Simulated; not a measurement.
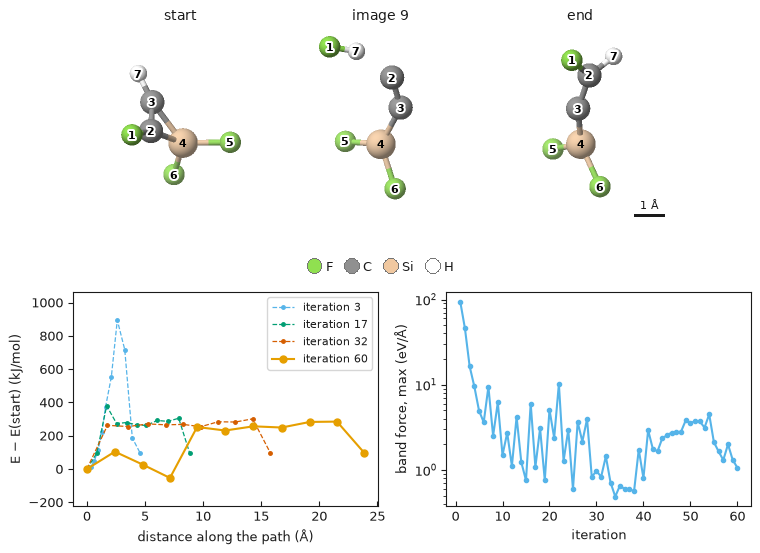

NEB run on C$_{2}$HF$_{3}$Si. Images are numbered from 0 (start) to 10 (end). The plot follows the band through its iterations. A ball-and-stick model, seen from a free direction.

Theory: RKS PBE-D4/def2-SVP. Set-up: 9 movable images; climbing image; force threshold 0.05 eV/Å; iteration limit 60; starting path through a guess of the saddle point.

Did the band converge, and can the barrier be trusted?

The result isn't final. The band hadn't converged when the run stopped after 60 iterations. The largest component of the band force went from 95 to 1.1 eV/Å. The barrier read from it is provisional: over the last two iterations the highest image moved from 330.8 kJ/mol to 285.0 kJ/mol. The first iteration put the highest image at 3843.6 kJ/mol. Relative to the start the highest point is image 9 at +285.0 kJ/mol and the end lies at +98.5 kJ/mol, but the profile dips to −53.4 kJ/mol at image 3 on the way, so there may be more than one step; on an unconverged band the side maxima are provisional.

Cost: 7.5 min on 2 threads of Intel(R) Xeon(R) Platinum 8488C (Sapphire Rapids), on a shared host, peak memory 0.14 GiB.
